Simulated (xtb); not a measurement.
# Energy and gradient calculation, with input and output: C$_{3}$H$_{8}$GeO

C$_{3}$H$_{8}$GeO, SMILES OC1[CH2][GeH2][CH2]1, computed with GFN2-xTB (xtb 6.7.1).

The geometry comes from this level: GFN2-xTB.

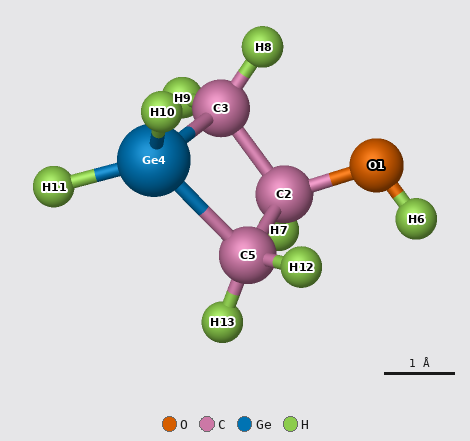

Figure 1. The structure (ball-and-stick view, seen at a tilt; atoms are numbered from 1 in the order of the input). Sticks mark near contacts. Bond lengths as drawn: C–C 1.54 to 1.55 Å, C–Ge 1.98 Å, C–H 1.09 to 1.10 Å, C–O 1.41 Å, Ge–H 1.51 Å and H–O 0.96 Å.

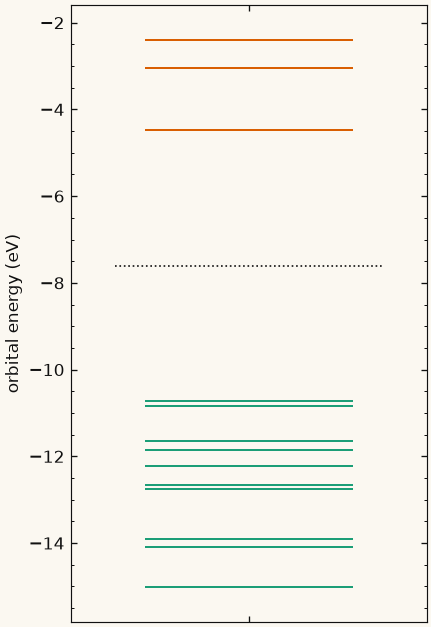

Figure 2. Orbital energies near the frontier; the dotted line parts filled from empty levels, and levels within 0.02 eV of each other stand side by side. Highest filled −10.72 eV, lowest empty −4.48 eV, 6.24 eV apart.

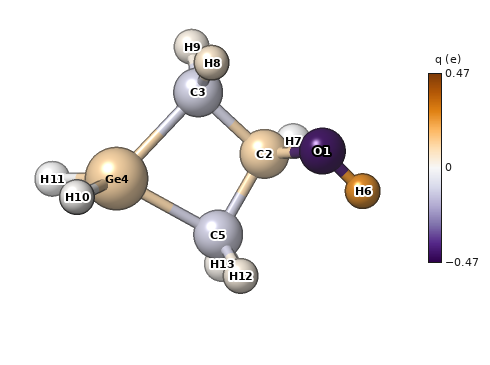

Figure 3. Mulliken charges, as the colour of each atom (ball-and-stick view, seen on its broad side; atoms are numbered from 1 in the order of the input). By element: O −0.44, C −0.12 to +0.12, Ge +0.12 and H −0.01 to +0.28 e.

The input and output of the run follow.

**The input (mol.xyz)**
```
13

O     -1.047700     0.878960     1.459540
C     -0.855990     0.239770     0.219290
C     -0.238600    -1.151000     0.475630
Ge     1.367740    -0.671180    -0.579550
C      0.211280     0.938870    -0.663080
H     -1.390390     1.765400     1.306670
H     -1.818830     0.164660    -0.307480
H     -0.085720    -1.292360     1.543140
H     -0.860630    -1.962970     0.108040
H      2.693190    -0.557660     0.128540
H      1.598580    -1.408430    -1.875460
H      0.599950     1.830980    -0.174920
H     -0.172880     1.224940    -1.640370
```

Launch command:
```bash
xtb -c 0 --gfn2 --grad --json -P 1 -- mol.xyz > xtb.out
```

**The program's output**
```
* xtb version 6.7.1
   ID    Z sym.   atoms
    1    8 O      1
    2    6 C      2, 3, 5
    3   32 Ge     4
    4    1 H      6-13

           -------------------------------------------------
          |                Calculation Setup                |
           -------------------------------------------------

          program call               : xtb -c 0 --gfn2 --grad --json -P 1 -- mol.xyz
          coordinate file            : mol.xyz
          omp threads                :                     1

molecular fragmentation (1/2 indicates fragments):
1111112111211
# atoms in fragment 1/2:    11     2
 fragment masses (1/2) :      130.71        2.02
CMA distance (Bohr)    :   2.316
constraining FC (au)   :  0.0500

           -------------------------------------------------
          |                 G F N 2 - x T B                 |
           -------------------------------------------------

      * Hamiltonian:
        H0-scaling (s, p, d)           1.850000    2.230000    2.230000
        zeta-weighting                 0.500000
      * Dispersion:
        s8                             2.700000
        a1                             0.520000
        a2                             5.000000
        s9                             5.000000
      * Repulsion:
        kExp                           1.500000    1.000000
        rExp                           1.000000
      * Coulomb:
        alpha                          2.000000
        third order                    shell-resolved
        anisotropic                    true
        a3                             3.000000
        a5                             4.000000
        cn-shift                       1.200000
        cn-exp                         4.000000
        max-rad                        5.000000

          ...................................................
          :                      SETUP                      :
          :.................................................:
          :  # basis functions                  34          :
          :  # atomic orbitals                  33          :
          :  # shells                           19          :
          :  # electrons                        30          :
          :  max. iterations                   250          :
          :  Hamiltonian                  GFN2-xTB          :
          :  restarted?                      false          :
          :  GBSA solvation                  false          :
          :  PC potential                    false          :
          :  electronic temp.          300.0000000     K    :
          :  accuracy                    1.0000000          :
          :  -> integral cutoff          0.2500000E+02      :
          :  -> integral neglect         0.1000000E-07      :
          :  -> SCF convergence          0.1000000E-05 Eh   :
          :  -> wf. convergence          0.1000000E-03 e    :
          :  Broyden damping             0.4000000          :
          :  net charge                          0          :
          :  unpaired electrons                  0          :
          ...................................................

 iter      E             dE          RMSdq      gap      omega  full diag
   1    -16.5252768 -0.165253E+02  0.330E+00    5.44       0.0  T
   2    -16.5095122  0.157646E-01  0.569E+00    6.90       1.0  T
   3    -16.5684405 -0.589283E-01  0.422E+00    6.55       1.0  T
   4    -16.5859310 -0.174905E-01  0.148E+00    6.50       1.0  T
   5    -16.5986484 -0.127174E-01  0.164E-01    6.25       1.0  T
   6    -16.5986779 -0.294803E-04  0.103E-01    6.24       1.0  T
   7    -16.5986806 -0.271384E-05  0.293E-02    6.24       1.0  T
   8    -16.5986827 -0.209798E-05  0.760E-03    6.24       3.6  T
   9    -16.5986828 -0.374917E-07  0.494E-03    6.24       5.6  T
  10    -16.5986828 -0.152869E-07  0.184E-03    6.24      15.1  T
  11    -16.5986828 -0.528239E-08  0.497E-04    6.24      55.8  T
  12    -16.5986828 -0.261522E-09  0.108E-04    6.24     255.9  T

   *** convergence criteria satisfied after 12 iterations ***

         #    Occupation            Energy/Eh            Energy/eV
      -------------------------------------------------------------
         1        2.0000           -0.6847119             -18.6320
       ...           ...                  ...                  ...
         9        2.0000           -0.4687822             -12.7562
        10        2.0000           -0.4650404             -12.6544
        11        2.0000           -0.4495268             -12.2322
        12        2.0000           -0.4354771             -11.8499
        13        2.0000           -0.4279656             -11.6455
        14        2.0000           -0.3982080             -10.8358
        15        2.0000           -0.3939409             -10.7197 (HOMO)
        16                         -0.1647880              -4.4841 (LUMO)
        17                         -0.1117942              -3.0421
        18                         -0.0877444              -2.3876
        19                         -0.0686124              -1.8670
        20                          0.0286283               0.7790
       ...                                ...                  ...
        33                          1.1535502              31.3897
      -------------------------------------------------------------
                  HL-Gap            0.2291530 Eh            6.2356 eV
             Fermi-level           -0.2793644 Eh           -7.6019 eV

 SCC (total)                   0 d,  0 h,  0 min,  0.009 sec
 SCC setup                      ...        0 min,  0.000 sec (  1.111%)
 Dispersion                     ...        0 min,  0.000 sec (  0.710%)
 classical contributions        ...        0 min,  0.000 sec (  0.144%)
 integral evaluation            ...        0 min,  0.001 sec ( 12.364%)
 iterations                     ...        0 min,  0.005 sec ( 55.856%)
 molecular gradient             ...        0 min,  0.003 sec ( 28.752%)
 printout                       ...        0 min,  0.000 sec (  0.926%)

         :::::::::::::::::::::::::::::::::::::::::::::::::::::
         ::                     SUMMARY                     ::
         :::::::::::::::::::::::::::::::::::::::::::::::::::::
         :: total energy             -16.442894955856 Eh    ::
         :: gradient norm              0.000786353111 Eh/a0 ::
         :: HOMO-LUMO gap              6.235569207745 eV    ::
         ::.................................................::
         :: SCC energy               -16.598672437311 Eh    ::
         :: -> isotropic ES            0.025299903256 Eh    ::
         :: -> anisotropic ES          0.001538646219 Eh    ::
         :: -> anisotropic XC          0.003745971150 Eh    ::
         :: -> dispersion             -0.007518665857 Eh    ::
         :: repulsion energy           0.155777481455 Eh    ::
         :: add. restraining           0.000000000000 Eh    ::
         :: total charge              -0.000000000000 e     ::
         :::::::::::::::::::::::::::::::::::::::::::::::::::::

           -------------------------------------------------
          |                Property Printout                |
           -------------------------------------------------

    * Orbital Energies and Occupations

         #    Occupation            Energy/Eh            Energy/eV
      -------------------------------------------------------------
         1        2.0000           -0.6847119             -18.6320
       ...           ...                  ...                  ...
         3        2.0000           -0.6131992             -16.6860
         4        2.0000           -0.5913518             -16.0915
         5        2.0000           -0.5605489             -15.2533
         6        2.0000           -0.5519742             -15.0200
         7        2.0000           -0.5177872             -14.0897
         8        2.0000           -0.5112425             -13.9116
         9        2.0000           -0.4687822             -12.7562
        10        2.0000           -0.4650404             -12.6544
        11        2.0000           -0.4495268             -12.2322
        12        2.0000           -0.4354771             -11.8499
        13        2.0000           -0.4279656             -11.6455
        14        2.0000           -0.3982080             -10.8358
        15        2.0000           -0.3939409             -10.7197 (HOMO)
        16                         -0.1647880              -4.4841 (LUMO)
        17                         -0.1117942              -3.0421
        18                         -0.0877444              -2.3876
        19                         -0.0686124              -1.8670
        20                          0.0286283               0.7790
        21                          0.0617312               1.6798
        22                          0.0821763               2.2361
        23                          0.0957724               2.6061
        24                          0.1435621               3.9065
        25                          0.1762399               4.7957
        26                          0.1968654               5.3570
       ...                                ...                  ...
        33                          1.1535502              31.3897
      -------------------------------------------------------------
                  HL-Gap            0.2291530 Eh            6.2356 eV
             Fermi-level           -0.2793644 Eh           -7.6019 eV

     #   Z          covCN         q      C6AA      α(0)
     1   8          1.656    -0.444    21.719     6.291
     2   6          4.050     0.122    18.516     6.112
     3   6          3.721    -0.113    22.790     6.818
     4  32          3.972     0.121   169.141    23.337
     5   6          3.719    -0.124    22.996     6.850
     6   1          0.805     0.282     0.779     1.386
     7   1          0.923    -0.007     3.174     2.786
     8   1          0.925     0.059     2.207     2.323
     9   1          0.925     0.034     2.534     2.489
    10   1          0.936     0.007     2.942     2.682
    11   1          0.936    -0.001     3.074     2.741
    12   1          0.925     0.038     2.478     2.462
    13   1          0.925     0.026     2.651     2.546

 Mol. C6AA /au·bohr⁶  :       1909.573461
 Mol. C8AA /au·bohr⁸  :      68549.289420
 Mol. α(0) /au        :         68.824043

Wiberg/Mayer (AO) data.
largest (>0.10) Wiberg bond orders for each atom

 ---------------------------------------------------------------------------
     #   Z sym  total        # sym  WBO       # sym  WBO       # sym  WBO
 ---------------------------------------------------------------------------
     1   8      1.971 --     2      0.993     6      0.903
     2   6      3.952 --     3      1.001     1      0.993     5      0.991
                             7      0.973
     3   6      3.987 --     2      1.001     9      0.971     8      0.965
                             4      0.892
     4  32      3.513 --     3      0.892     5      0.891    11      0.833
                            10      0.831
     5   6      3.986 --     2      0.991    13      0.972    12      0.970
                             4      0.891
     6   1      0.920 --     1      0.903
     7   1      1.000 --     2      0.973
     8   1      0.996 --     3      0.965
     9   1      0.999 --     3      0.971
    10   1      1.000 --     4      0.831
    11   1      1.000 --     4      0.833
    12   1      0.999 --     5      0.970
    13   1      0.999 --     5      0.972
 ---------------------------------------------------------------------------

Topologies differ in total number of bonds
Writing topology from bond orders to xtbtopo.mol

molecular dipole:
                 x           y           z       tot (Debye)
 q only:        0.279       0.046      -0.461
   full:       -0.240       0.381      -0.467       1.650
molecular quadrupole (traceless):
                xx          xy          yy          xz          yz          zz
 q only:        0.734      -2.040       2.371       0.387       0.435      -3.105
  q+dip:        0.017      -1.108       3.654       2.674       0.024      -3.672
   full:       -0.007      -1.638       4.094       1.975      -0.156      -4.087

           -------------------------------------------------
          | TOTAL ENERGY              -16.442894955856 Eh   |
          | GRADIENT NORM               0.000786353111 Eh/α |
          | HOMO-LUMO GAP               6.235569207745 eV   |
           -------------------------------------------------

------------------------------------------------------------------------
------------------------------------------------------------------------
 total:
 *  cpu-time:     0 d,  0 h,  0 min,  0.020 sec
 * ratio c/w:     1.000 speedup
 SCF:
 *  cpu-time:     0 d,  0 h,  0 min,  0.009 sec
 * ratio c/w:     1.000 speedup
```

**Standard error**
```
normal termination of xtb
```

**Summary**

- outcome: converged
- electrons treated: 30
- total energy: −16.442895 hartree
- dispersion energy: −0.007519 hartree
- basis functions: 34
- largest force: 0.021 eV/Å
- HOMO: −10.72 eV
- LUMO: −4.48 eV
- dipole moment: 1.65 D
- hardware: 1 thread of Arm Neoverse N1, 98 GiB of memory available, shared host
- peak memory: 0.071 GiB
